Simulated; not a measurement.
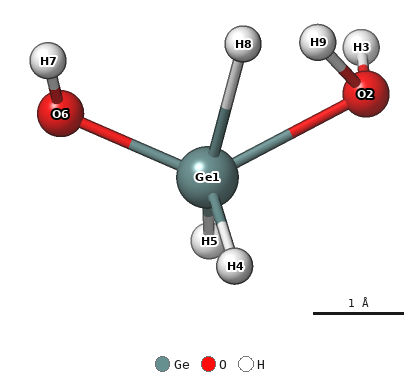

**Figure 1.** The input geometry (ball-and-stick view, seen at a tilt; atoms are numbered from 1 in the order of the input). Sticks mark near contacts.

**Molecular dynamics of GeH6O2 (part 1 of 4)**

The run: molecular dynamics of GeH6O2. Method and program: RKS PBE/def2-SVP.

It belongs to a series of runs on one base structure; here: dynamics from the highest image of the converged band. Figures and captions count atoms from 1; the log counts them from 0 in places.

Input file:
```yaml
crystal:
  periodic: [false, false, false]
  atoms:
    - { symbol: Ge, position_ang: [-0.118976, -0.169787, 0.046373] }
    - { symbol: O, position_ang: [0.335582, 0.034212, 2.03457] }
    - { symbol: H, position_ang: [-0.479405, 0.046296, 2.579612] }
    - { symbol: H, position_ang: [1.205458, 0.111008, -0.706682] }
    - { symbol: H, position_ang: [-1.030483, 1.093972, 0.076458] }
    - { symbol: O, position_ang: [-1.317884, -1.305437, -0.677508] }
    - { symbol: H, position_ang: [-0.940831, -2.206664, -0.667277] }
    - { symbol: H, position_ang: [0.671835, -1.758684, 0.860327] }
    - { symbol: H, position_ang: [0.597003, -1.083117, 1.702225] }
basis:
  gaussian: { orbitals: def2-SVP }
hamiltonian:
  xc: pbe
md:
  timestep: 0.5
  n_steps: 200
  ensemble: nve
  temperature: 300.0
  initial_velocities: maxwell_boltzmann
  seed: 10548
```

Run on 2 threads of Arm Neoverse V2, 24 GiB of memory available, shared host.

Run as:
```bash
dft run input.yaml --threads 2 --pin off --max-ram 3072MiB --backend cpu --events-out ev --progress --plain --runs-dir out
```

Log:
```
Engine: dft, aarch64-unknown-linux-gnu
Functional definition: PBE
  parameter kappa = 0.804
  parameter beta = 0.06672455060314922
  exchange = pbe_x(kappa = kappa, mu = beta*pi^2/3)
  correlation = pbe_c(beta = beta)
985 factors; their error is unknown
mean field evaluation 1: about -60675.7789 eV, gradient 7.4e1 eV
mean field evaluation 2: about -60618.3378 eV, gradient 1.8e2 eV
mean field evaluation 4: about -60684.4743 eV, gradient 1.8e1 eV
mean field evaluation 8: about -60685.1030 eV, gradient 6.0e-2 eV
mean field evaluation 16: about -60685.0548 eV, gradient 2.0e-5 eV
mean field -60685.05481209 eV, -2230.1346305366 hartree, gradient 2.0e-5 eV, S^2 0.000000; 0 other end points of the search recorded, 0 dependent functions left out
the calculation of the forces begins
reference -60685.05484513 eV, -2230.1346317508 hartree; 27, 27 occupied and 63, 63 virtual orbitals, 985 factors
md step     0: t =     0.00 fs  T =   300.0 K  F+E_penalty+E_count = -60685.05481209 eV  E_kin = 0.271446 eV  conserved = -60684.78336609 eV  (27 SCF iters)
these checks for a lower state are left out or cut short: starts, cluster_reference, orbital_swaps, neighbouring_geometries, increment
985 factors; their error is unknown
mean field -60685.04904808 eV, -2230.1344187135 hartree, gradient 1.1e-5 eV, S^2 0.000000; 0 other end points of the search recorded, 0 dependent functions left out
the calculation of the forces begins
reference -60685.04908119 eV, -2230.1344199301 hartree; 27, 27 occupied and 63, 63 virtual orbitals, 985 factors
md step     1: t =     0.50 fs  T =   293.8 K  F+E_penalty+E_count = -60685.04904808 eV  E_kin = 0.265813 eV  conserved = -60684.78323540 eV  (30 SCF iters)
[... from here on the SCF iterations and repeated set-up lines of each step are left out, up to the last step ...]
md step     2: t =     1.00 fs  T =   276.9 K  F+E_penalty+E_count = -60685.03349113 eV  E_kin = 0.250528 eV  conserved = -60684.78296271 eV  (30 SCF iters)
md step     3: t =     1.50 fs  T =   253.9 K  F+E_penalty+E_count = -60685.01233659 eV  E_kin = 0.229689 eV  conserved = -60684.78264787 eV  (30 SCF iters)
md step     4: t =     2.00 fs  T =   230.0 K  F+E_penalty+E_count = -60684.99051130 eV  E_kin = 0.208133 eV  conserved = -60684.78237801 eV  (30 SCF iters)
md step     5: t =     2.50 fs  T =   210.1 K  F+E_penalty+E_count = -60684.97227695 eV  E_kin = 0.190066 eV  conserved = -60684.78221060 eV  (30 SCF iters)
md step     6: t =     3.00 fs  T =   196.9 K  F+E_penalty+E_count = -60684.96028884 eV  E_kin = 0.178119 eV  conserved = -60684.78217021 eV  (30 SCF iters)
md step     7: t =     3.50 fs  T =   191.1 K  F+E_penalty+E_count = -60684.95519263 eV  E_kin = 0.172944 eV  conserved = -60684.78224885 eV  (31 SCF iters)
md step     8: t =     4.00 fs  T =   191.6 K  F+E_penalty+E_count = -60684.95578854 eV  E_kin = 0.173390 eV  conserved = -60684.78239886 eV  (30 SCF iters)
md step     9: t =     4.50 fs  T =   195.9 K  F+E_penalty+E_count = -60684.95981005 eV  E_kin = 0.177271 eV  conserved = -60684.78253864 eV  (31 SCF iters)
md step    10: t =     5.00 fs  T =   201.9 K  F+E_penalty+E_count = -60684.96522426 eV  E_kin = 0.182649 eV  conserved = -60684.78257540 eV  (29 SCF iters)
md step    11: t =     5.50 fs  T =   209.1 K  F+E_penalty+E_count = -60684.97165016 eV  E_kin = 0.189192 eV  conserved = -60684.78245856 eV  (31 SCF iters)
md step    12: t =     6.00 fs  T =   219.7 K  F+E_penalty+E_count = -60684.98106167 eV  E_kin = 0.198818 eV  conserved = -60684.78224340 eV  (30 SCF iters)
md step    13: t =     6.50 fs  T =   237.4 K  F+E_penalty+E_count = -60684.99688284 eV  E_kin = 0.214783 eV  conserved = -60684.78210002 eV  (31 SCF iters)
md step    14: t =     7.00 fs  T =   264.4 K  F+E_penalty+E_count = -60685.02142838 eV  E_kin = 0.239206 eV  conserved = -60684.78222216 eV  (29 SCF iters)
md step    15: t =     7.50 fs  T =   298.9 K  F+E_penalty+E_count = -60685.05309380 eV  E_kin = 0.270407 eV  conserved = -60684.78268684 eV  (28 SCF iters)
md step    16: t =     8.00 fs  T =   333.7 K  F+E_penalty+E_count = -60685.08534534 eV  E_kin = 0.301956 eV  conserved = -60684.78338886 eV  (28 SCF iters)
md step    17: t =     8.50 fs  T =   358.5 K  F+E_penalty+E_count = -60685.10847415 eV  E_kin = 0.324392 eV  conserved = -60684.78408253 eV  (28 SCF iters)
md step    18: t =     9.00 fs  T =   363.7 K  F+E_penalty+E_count = -60685.11353590 eV  E_kin = 0.329102 eV  conserved = -60684.78443376 eV  (27 SCF iters)
md step    19: t =     9.50 fs  T =   346.5 K  F+E_penalty+E_count = -60685.09756992 eV  E_kin = 0.313503 eV  conserved = -60684.78406650 eV  (28 SCF iters)
md step    20: t =    10.00 fs  T =   316.2 K  F+E_penalty+E_count = -60685.06891093 eV  E_kin = 0.286093 eV  conserved = -60684.78281825 eV  (28 SCF iters)
md step    21: t =    10.50 fs  T =   295.4 K  F+E_penalty+E_count = -60685.04850321 eV  E_kin = 0.267261 eV  conserved = -60684.78124233 eV  (28 SCF iters)
md step    22: t =    11.00 fs  T =   309.6 K  F+E_penalty+E_count = -60685.06068473 eV  E_kin = 0.280110 eV  conserved = -60684.78057510 eV  (29 SCF iters)
md step    23: t =    11.50 fs  T =   369.0 K  F+E_penalty+E_count = -60685.11535923 eV  E_kin = 0.333875 eV  conserved = -60684.78148433 eV  (29 SCF iters)
md step    24: t =    12.00 fs  T =   459.5 K  F+E_penalty+E_count = -60685.19890159 eV  E_kin = 0.415720 eV  conserved = -60684.78318193 eV  (30 SCF iters)
md step    25: t =    12.50 fs  T =   553.5 K  F+E_penalty+E_count = -60685.28522092 eV  E_kin = 0.500788 eV  conserved = -60684.78443326 eV  (30 SCF iters)
md step    26: t =    13.00 fs  T =   628.9 K  F+E_penalty+E_count = -60685.35376558 eV  E_kin = 0.568998 eV  conserved = -60684.78476711 eV  (30 SCF iters)
md step    27: t =    13.50 fs  T =   677.7 K  F+E_penalty+E_count = -60685.39758796 eV  E_kin = 0.613189 eV  conserved = -60684.78439903 eV  (29 SCF iters)
md step    28: t =    14.00 fs  T =   704.5 K  F+E_penalty+E_count = -60685.42110887 eV  E_kin = 0.637432 eV  conserved = -60684.78367640 eV  (30 SCF iters)
md step    29: t =    14.50 fs  T =   720.9 K  F+E_penalty+E_count = -60685.43508064 eV  E_kin = 0.652248 eV  conserved = -60684.78283290 eV  (29 SCF iters)
md step    30: t =    15.00 fs  T =   741.1 K  F+E_penalty+E_count = -60685.45264647 eV  E_kin = 0.670593 eV  conserved = -60684.78205298 eV  (28 SCF iters)
md step    31: t =    15.50 fs  T =   778.6 K  F+E_penalty+E_count = -60685.48606354 eV  E_kin = 0.704506 eV  conserved = -60684.78155795 eV  (28 SCF iters)
md step    32: t =    16.00 fs  T =   841.6 K  F+E_penalty+E_count = -60685.54306412 eV  E_kin = 0.761492 eV  conserved = -60684.78157235 eV  (28 SCF iters)
md step    33: t =    16.50 fs  T =   929.7 K  F+E_penalty+E_count = -60685.62339682 eV  E_kin = 0.841180 eV  conserved = -60684.78221730 eV  (29 SCF iters)
md step    34: t =    17.00 fs  T =  1031.9 K  F+E_penalty+E_count = -60685.71711365 eV  E_kin = 0.933667 eV  conserved = -60684.78344675 eV  (28 SCF iters)
md step    35: t =    17.50 fs  T =  1128.0 K  F+E_penalty+E_count = -60685.80564144 eV  E_kin = 1.020630 eV  conserved = -60684.78501114 eV  (29 SCF iters)
md step    36: t =    18.00 fs  T =  1193.7 K  F+E_penalty+E_count = -60685.86638637 eV  E_kin = 1.080087 eV  conserved = -60684.78629941 eV  (28 SCF iters)
md step    37: t =    18.50 fs  T =  1212.2 K  F+E_penalty+E_count = -60685.88300399 eV  E_kin = 1.096812 eV  conserved = -60684.78619212 eV  (27 SCF iters)
md step    38: t =    19.00 fs  T =  1191.6 K  F+E_penalty+E_count = -60685.86201899 eV  E_kin = 1.078222 eV  conserved = -60684.78379749 eV  (28 SCF iters)
md step    39: t =    19.50 fs  T =  1174.3 K  F+E_penalty+E_count = -60685.84299915 eV  E_kin = 1.062495 eV  conserved = -60684.78050441 eV  (27 SCF iters)
md step    40: t =    20.00 fs  T =  1210.5 K  F+E_penalty+E_count = -60685.87513403 eV  E_kin = 1.095267 eV  conserved = -60684.77986661 eV  (27 SCF iters)
md step    41: t =    20.50 fs  T =  1309.6 K  F+E_penalty+E_count = -60685.96764337 eV  E_kin = 1.184992 eV  conserved = -60684.78265136 eV  (27 SCF iters)
md step    42: t =    21.00 fs  T =  1430.1 K  F+E_penalty+E_count = -60686.07955002 eV  E_kin = 1.293963 eV  conserved = -60684.78558670 eV  (27 SCF iters)
md step    43: t =    21.50 fs  T =  1523.0 K  F+E_penalty+E_count = -60686.16441392 eV  E_kin = 1.378002 eV  conserved = -60684.78641211 eV  (27 SCF iters)
md step    44: t =    22.00 fs  T =  1568.9 K  F+E_penalty+E_count = -60686.20517998 eV  E_kin = 1.419606 eV  conserved = -60684.78557409 eV  (27 SCF iters)
md step    45: t =    22.50 fs  T =  1577.1 K  F+E_penalty+E_count = -60686.21124074 eV  E_kin = 1.427022 eV  conserved = -60684.78421825 eV  (27 SCF iters)
md step    46: t =    23.00 fs  T =  1568.5 K  F+E_penalty+E_count = -60686.20219026 eV  E_kin = 1.419207 eV  conserved = -60684.78298312 eV  (27 SCF iters)
md step    47: t =    23.50 fs  T =  1564.0 K  F+E_penalty+E_count = -60686.19719107 eV  E_kin = 1.415121 eV  conserved = -60684.78207012 eV  (27 SCF iters)
md step    48: t =    24.00 fs  T =  1579.5 K  F+E_penalty+E_count = -60686.21073961 eV  E_kin = 1.429139 eV  conserved = -60684.78160096 eV  (26 SCF iters)
md step    49: t =    24.50 fs  T =  1622.8 K  F+E_penalty+E_count = -60686.25013504 eV  E_kin = 1.468353 eV  conserved = -60684.78178227 eV  (26 SCF iters)
md step    50: t =    25.00 fs  T =  1690.3 K  F+E_penalty+E_count = -60686.31224917 eV  E_kin = 1.529436 eV  conserved = -60684.78281325 eV  (27 SCF iters)
md step    51: t =    25.50 fs  T =  1764.3 K  F+E_penalty+E_count = -60686.38099138 eV  E_kin = 1.596377 eV  conserved = -60684.78461432 eV  (27 SCF iters)
md step    52: t =    26.00 fs  T =  1815.9 K  F+E_penalty+E_count = -60686.42953858 eV  E_kin = 1.643042 eV  conserved = -60684.78649685 eV  (27 SCF iters)
md step    53: t =    26.50 fs  T =  1818.1 K  F+E_penalty+E_count = -60686.43204471 eV  E_kin = 1.645033 eV  conserved = -60684.78701198 eV  (27 SCF iters)
md step    54: t =    27.00 fs  T =  1769.2 K  F+E_penalty+E_count = -60686.38561390 eV  E_kin = 1.600809 eV  conserved = -60684.78480526 eV  (26 SCF iters)
md step    55: t =    27.50 fs  T =  1708.8 K  F+E_penalty+E_count = -60686.32728446 eV  E_kin = 1.546167 eV  conserved = -60684.78111699 eV  (27 SCF iters)
md step    56: t =    28.00 fs  T =  1693.1 K  F+E_penalty+E_count = -60686.31206402 eV  E_kin = 1.531984 eV  conserved = -60684.78008030 eV  (28 SCF iters)
md step    57: t =    28.50 fs  T =  1737.5 K  F+E_penalty+E_count = -60686.35507234 eV  E_kin = 1.572167 eV  conserved = -60684.78290566 eV  (26 SCF iters)
md step    58: t =    29.00 fs  T =  1800.8 K  F+E_penalty+E_count = -60686.41527333 eV  E_kin = 1.629368 eV  conserved = -60684.78590517 eV  (26 SCF iters)
md step    59: t =    29.50 fs  T =  1833.4 K  F+E_penalty+E_count = -60686.44536345 eV  E_kin = 1.658854 eV  conserved = -60684.78650973 eV  (27 SCF iters)
md step    60: t =    30.00 fs  T =  1819.0 K  F+E_penalty+E_count = -60686.43120273 eV  E_kin = 1.645841 eV  conserved = -60684.78536173 eV  (26 SCF iters)
md step    61: t =    30.50 fs  T =  1771.3 K  F+E_penalty+E_count = -60686.38655406 eV  E_kin = 1.602679 eV  conserved = -60684.78387548 eV  (27 SCF iters)
md step    62: t =    31.00 fs  T =  1713.2 K  F+E_penalty+E_count = -60686.33289698 eV  E_kin = 1.550106 eV  conserved = -60684.78279069 eV  (26 SCF iters)
md step    63: t =    31.50 fs  T =  1663.2 K  F+E_penalty+E_count = -60686.28710585 eV  E_kin = 1.504863 eV  conserved = -60684.78224244 eV  (27 SCF iters)
md step    64: t =    32.00 fs  T =  1631.3 K  F+E_penalty+E_count = -60686.25819148 eV  E_kin = 1.476035 eV  conserved = -60684.78215604 eV  (27 SCF iters)
md step    65: t =    32.50 fs  T =  1619.4 K  F+E_penalty+E_count = -60686.24775912 eV  E_kin = 1.465249 eV  conserved = -60684.78251042 eV  (28 SCF iters)
md step    66: t =    33.00 fs  T =  1621.1 K  F+E_penalty+E_count = -60686.25019254 eV  E_kin = 1.466793 eV  conserved = -60684.78339950 eV  (26 SCF iters)
md step    67: t =    33.50 fs  T =  1621.2 K  F+E_penalty+E_count = -60686.25170406 eV  E_kin = 1.466875 eV  conserved = -60684.78482897 eV  (27 SCF iters)
md step    68: t =    34.00 fs  T =  1597.2 K  F+E_penalty+E_count = -60686.23144590 eV  E_kin = 1.445208 eV  conserved = -60684.78623788 eV  (26 SCF iters)
md step    69: t =    34.50 fs  T =  1530.9 K  F+E_penalty+E_count = -60686.17138381 eV  E_kin = 1.385182 eV  conserved = -60684.78620184 eV  (26 SCF iters)
md step    70: t =    35.00 fs  T =  1429.8 K  F+E_penalty+E_count = -60686.07726330 eV  E_kin = 1.293669 eV  conserved = -60684.78359385 eV  (25 SCF iters)
md step    71: t =    35.50 fs  T =  1338.4 K  F+E_penalty+E_count = -60685.99132533 eV  E_kin = 1.211000 eV  conserved = -60684.78032566 eV  (26 SCF iters)
md step    72: t =    36.00 fs  T =  1305.3 K  F+E_penalty+E_count = -60685.96146414 eV  E_kin = 1.181041 eV  conserved = -60684.78042333 eV  (26 SCF iters)
md step    73: t =    36.50 fs  T =  1329.0 K  F+E_penalty+E_count = -60685.98620790 eV  E_kin = 1.202503 eV  conserved = -60684.78370456 eV  (26 SCF iters)
md step    74: t =    37.00 fs  T =  1360.5 K  F+E_penalty+E_count = -60686.01714770 eV  E_kin = 1.231040 eV  conserved = -60684.78610751 eV  (25 SCF iters)
md step    75: t =    37.50 fs  T =  1358.2 K  F+E_penalty+E_count = -60686.01483957 eV  E_kin = 1.228925 eV  conserved = -60684.78591464 eV  (27 SCF iters)
md step    76: t =    38.00 fs  T =  1318.4 K  F+E_penalty+E_count = -60685.97719521 eV  E_kin = 1.192914 eV  conserved = -60684.78428141 eV  (27 SCF iters)
md step    77: t =    38.50 fs  T =  1263.7 K  F+E_penalty+E_count = -60685.92601833 eV  E_kin = 1.143401 eV  conserved = -60684.78261741 eV  (27 SCF iters)
md step    78: t =    39.00 fs  T =  1220.6 K  F+E_penalty+E_count = -60685.88597000 eV  E_kin = 1.104398 eV  conserved = -60684.78157209 eV  (27 SCF iters)
md step    79: t =    39.50 fs  T =  1207.0 K  F+E_penalty+E_count = -60685.87336797 eV  E_kin = 1.092112 eV  conserved = -60684.78125581 eV  (27 SCF iters)
md step    80: t =    40.00 fs  T =  1228.8 K  F+E_penalty+E_count = -60685.89341038 eV  E_kin = 1.111817 eV  conserved = -60684.78159312 eV  (28 SCF iters)
md step    81: t =    40.50 fs  T =  1280.2 K  F+E_penalty+E_count = -60685.94088127 eV  E_kin = 1.158385 eV  conserved = -60684.78249665 eV  (27 SCF iters)
md step    82: t =    41.00 fs  T =  1345.8 K  F+E_penalty+E_count = -60686.00160984 eV  E_kin = 1.217739 eV  conserved = -60684.78387119 eV  (27 SCF iters)
md step    83: t =    41.50 fs  T =  1402.7 K  F+E_penalty+E_count = -60686.05461241 eV  E_kin = 1.269175 eV  conserved = -60684.78543779 eV  (27 SCF iters)
md step    84: t =    42.00 fs  T =  1427.0 K  F+E_penalty+E_count = -60686.07754834 eV  E_kin = 1.291148 eV  conserved = -60684.78640071 eV  (27 SCF iters)
md step    85: t =    42.50 fs  T =  1408.4 K  F+E_penalty+E_count = -60686.05981633 eV  E_kin = 1.274387 eV  conserved = -60684.78542965 eV  (25 SCF iters)
md step    86: t =    43.00 fs  T =  1369.3 K  F+E_penalty+E_count = -60686.02118417 eV  E_kin = 1.238986 eV  conserved = -60684.78219832 eV  (24 SCF iters)
md step    87: t =    43.50 fs  T =  1362.1 K  F+E_penalty+E_count = -60686.01208062 eV  E_kin = 1.232414 eV  conserved = -60684.77966638 eV  (25 SCF iters)
md step    88: t =    44.00 fs  T =  1423.2 K  F+E_penalty+E_count = -60686.06899691 eV  E_kin = 1.287717 eV  conserved = -60684.78127995 eV  (25 SCF iters)
md step    89: t =    44.50 fs  T =  1528.6 K  F+E_penalty+E_count = -60686.16823057 eV  E_kin = 1.383070 eV  conserved = -60684.78516093 eV  (25 SCF iters)
md step    90: t =    45.00 fs  T =  1618.0 K  F+E_penalty+E_count = -60686.25116002 eV  E_kin = 1.463977 eV  conserved = -60684.78718267 eV  (25 SCF iters)
md step    91: t =    45.50 fs  T =  1653.6 K  F+E_penalty+E_count = -60686.28273189 eV  E_kin = 1.496225 eV  conserved = -60684.78650726 eV  (25 SCF iters)
md step    92: t =    46.00 fs  T =  1639.6 K  F+E_penalty+E_count = -60686.26812769 eV  E_kin = 1.483510 eV  conserved = -60684.78461745 eV  (25 SCF iters)
md step    93: t =    46.50 fs  T =  1603.4 K  F+E_penalty+E_count = -60686.23358282 eV  E_kin = 1.450746 eV  conserved = -60684.78283642 eV  (25 SCF iters)
md step    94: t =    47.00 fs  T =  1574.0 K  F+E_penalty+E_count = -60686.20593724 eV  E_kin = 1.424215 eV  conserved = -60684.78172238 eV  (27 SCF iters)
md step    95: t =    47.50 fs  T =  1570.8 K  F+E_penalty+E_count = -60686.20267113 eV  E_kin = 1.421286 eV  conserved = -60684.78138531 eV  (26 SCF iters)
md step    96: t =    48.00 fs  T =  1599.6 K  F+E_penalty+E_count = -60686.22918395 eV  E_kin = 1.447381 eV  conserved = -60684.78180327 eV  (26 SCF iters)
md step    97: t =    48.50 fs  T =  1653.2 K  F+E_penalty+E_count = -60686.27878778 eV  E_kin = 1.495852 eV  conserved = -60684.78293572 eV  (24 SCF iters)
md step    98: t =    49.00 fs  T =  1711.9 K  F+E_penalty+E_count = -60686.33362106 eV  E_kin = 1.548971 eV  conserved = -60684.78465012 eV  (24 SCF iters)
md step    99: t =    49.50 fs  T =  1747.5 K  F+E_penalty+E_count = -60686.36762994 eV  E_kin = 1.581177 eV  conserved = -60684.78645304 eV  (25 SCF iters)
md step   100: t =    50.00 fs  T =  1733.3 K  F+E_penalty+E_count = -60686.35550102 eV  E_kin = 1.568334 eV  conserved = -60684.78716732 eV  (26 SCF iters)
md step   101: t =    50.50 fs  T =  1664.3 K  F+E_penalty+E_count = -60686.29117194 eV  E_kin = 1.505856 eV  conserved = -60684.78531550 eV  (25 SCF iters)
md step   102: t =    51.00 fs  T =  1576.2 K  F+E_penalty+E_count = -60686.20749593 eV  E_kin = 1.426165 eV  conserved = -60684.78133122 eV  (24 SCF iters)
md step   103: t =    51.50 fs  T =  1531.7 K  F+E_penalty+E_count = -60686.16511925 eV  E_kin = 1.385941 eV  conserved = -60684.77917781 eV  (26 SCF iters)
md step   104: t =    52.00 fs  T =  1562.4 K  F+E_penalty+E_count = -60686.19521545 eV  E_kin = 1.413652 eV  conserved = -60684.78156369 eV  (26 SCF iters)
md step   105: t =    52.50 fs  T =  1633.2 K  F+E_penalty+E_count = -60686.26319641 eV  E_kin = 1.477788 eV  conserved = -60684.78540870 eV  (25 SCF iters)
md step   106: t =    53.00 fs  T =  1683.2 K  F+E_penalty+E_count = -60686.31002025 eV  E_kin = 1.523011 eV  conserved = -60684.78700877 eV  (25 SCF iters)
md step   107: t =    53.50 fs  T =  1680.1 K  F+E_penalty+E_count = -60686.30641730 eV  E_kin = 1.520224 eV  conserved = -60684.78619365 eV  (24 SCF iters)
```

The PBE/def2-SVP dynamics run behind this (9 atoms in its input) took 3.4 min of wall time on 2 threads of Arm Neoverse V2. The machine was shared, and the program was a development build.
